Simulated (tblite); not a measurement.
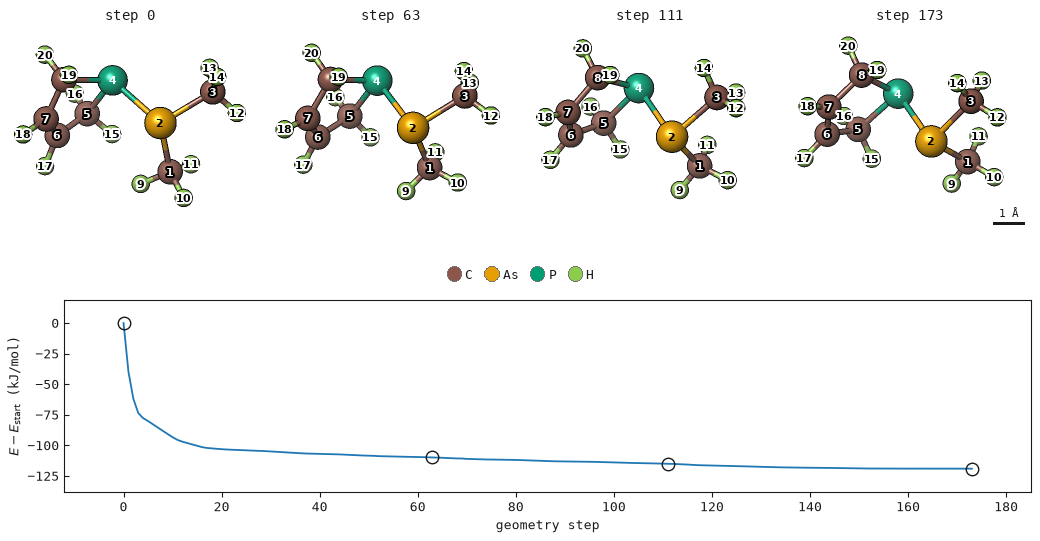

Frames of a relaxation of C6H12AsP, marked on the history of the run. The picture is a ball-and-stick view, seen at a tilt.

Theory: GFN2-xTB geometry optimisation, gas phase in tblite. 

Describe the path.

Answer. The largest move after the best rigid fit is that of H10, 1.37 Å. By element the largest moves are H 1.37 Å, C 0.87 Å, P 0.75 Å, As 0.71 Å. Some distances before and after: C6–H17 1.130 → 1.080 Å, C5–C6 1.454 → 1.496 Å, C7–C8 1.456 → 1.495 Å, C6–C7 1.282 → 1.322 Å. Bond angles that change, for instance: C1–As2–P4 109.7° → 94.5°, As2–P4–C8 110.9° → 96.2°, C3–As2–P4 106.7° → 94.2°. Among other motions, torsion angles change about As2–P4 by about 60°, C1–As2 by about 30°. The energy falls by 119.0 kJ/mol in 173 geometry steps. Cost: 1.6 s on 1 thread of Intel(R) Xeon(R) Platinum 8488C (shared host). From step 0 to 63: H10 moves most (0.74 Å), energy −109.8 kJ/mol. From step 63 to 111: H12 moves most (0.96 Å), energy −5.16 kJ/mol. From step 111 to 173: H14 moves most (0.85 Å), energy −4.04 kJ/mol.

```csv
step,"E − E(0), kJ/mol"
0,0.00
1,-39.91
2,-61.91
3,-73.57
4,-77.74
5,-80.11
6,-82.77
7,-85.41
8,-88.09
9,-90.64
10,-93.27
19,-102.78
27,-104.33
36,-106.40
44,-107.35
53,-108.88
61,-109.59
70,-111.02
79,-111.77
87,-112.90
96,-113.45
104,-114.37
113,-115.28
122,-116.62
130,-117.48
139,-118.22
147,-118.60
156,-118.95
164,-118.98
173,-119.01
```
